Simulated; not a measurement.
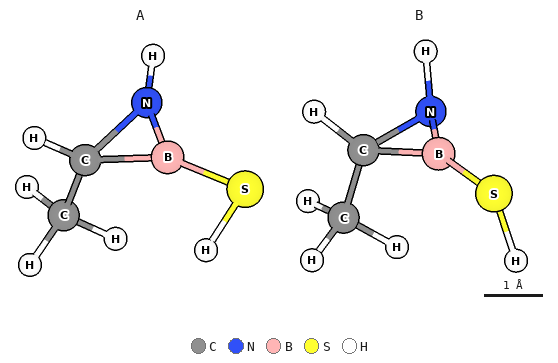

Two geometries of C2H6BNS (coarse preliminary run), drawn at one scale. One is the start of a relaxation, the other its converged end. Style: ball-and-stick. Shown from a free direction.

Computed with an electronic-structure code, RKS PBE-D4/def2-SVP. Settings: force threshold 0.03 eV/Å; at most 200 steps.

Which one is relaxed?

Structure A is the relaxed one. The start comes from a force field. After 17 accepted moves (20 points after the start) the energy has fallen by 38.9 kcal/mol. The largest force component goes from 3.8 to 0.0063 eV/Å. The line search rejected the trial steps at points 12, 15, 19 of the run, counted from 0. The forces were under the threshold at step 18 (counted from 0), but the run went on from there. The atom that moves furthest after the best rigid fit is an H atom (0.94 Å). Largest moves by element: H 0.94 Å, S 0.71 Å, N 0.43 Å, C 0.24 Å, B 0.15 Å. Near-neighbour distances that change, for instance: B–N 1.529 → 1.366 Å, B–S 1.911 → 1.793 Å, H–N 1.087 → 1.019 Å, C–N 1.422 → 1.477 Å. Bond angles that change, for instance: B–N–H 102.7° → 157.5°, C–N–H 106.9° → 135.1°, N–B–S 154.7° → 143.5°. Among other motions, torsion angles change about B–S by about 95°.

Timing: the run behind this (11 atoms in its input) needed 24 s on 4 threads of Arm Neoverse V1. Command: `dft run in.yaml --threads 4 --pin off --events-out ev --progress --plain --max-ram 10444MiB`. The host was shared, so the time is rough. The program was a development build.
